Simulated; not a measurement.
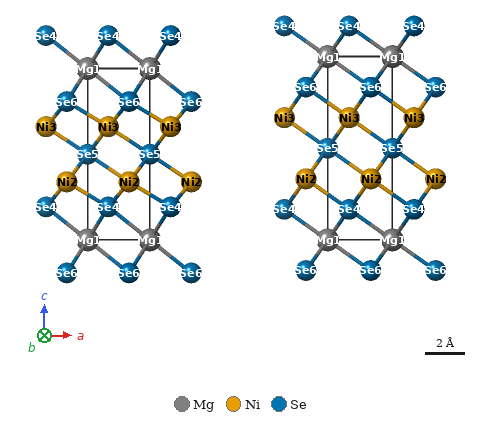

Two geometries of solid MgNi2Se3 (a generated structure, set up in P-3m1) (coarse preliminary run), drawn at one scale. One is the start of a relaxation, the other its converged end. A ball-and-stick model of the cell of the calculation, seen along the b axis.

All numbers below come from an electronic-structure code, DFT PBE, scalar-relativistic, plane waves, PAW. (plane-wave cutoff 420 eV; k-point mesh 6 × 6 × 2; occupations gaussian; smearing width 0.1 eV; collinear spin; cell and atoms relaxed; force threshold 0.04 eV/Å; at most 70 steps)

**Which one is relaxed?**

The left one is the relaxed one. The energy falls by 130 meV per atom in 3 accepted moves (4 points after the start). The largest force component goes from 1.1 to 0.021 eV/Å. Pressure: −7.78 GPa at the start and −0.06 GPa at the end. At 1 point the geometry stayed and the basis and grid were re-selected for the new cell (energy shift of 0.6 meV per atom at most each time). The largest moves relative to the cell, 0.23 Å, are those of Se4 and Se6. Se6 goes along −c. By element the largest moves are Se 0.23 Å, Ni 0.05 Å. Mg stays in place. Cell: a = b 3.859 → 3.705 Å (−4.0 %), c 9.451 → 8.832 Å (−6.6 %). Volume −13.9 %. Some distances before and after: Ni2–Se4 2.728 → 2.500 Å, Ni2–Se5 2.728 → 2.568 Å, Mg1–Se4 2.728 → 2.733 Å. Bond angles that change, for instance: Mg1–Se6–Ni3 180.0° → 172.7°, Ni3–Se6–Ni3 90.0° → 95.6°, Se6–Ni3–Se6 90.0° → 95.6°. The space group stays P-3m1 (No. 164).

The PBE cell relaxation behind this (6 atoms in its input) took 54 s on one thread of Intel Xeon 6975P-C (Granite Rapids), with a peak memory of 0.51 GiB. Launch command: `dft run input.yaml --threads 1 --pin off --max-ram 2560MiB --backend cpu --events-out ev --progress --plain --runs-dir out`. The host was shared, so the time is rough. The program was a development build.
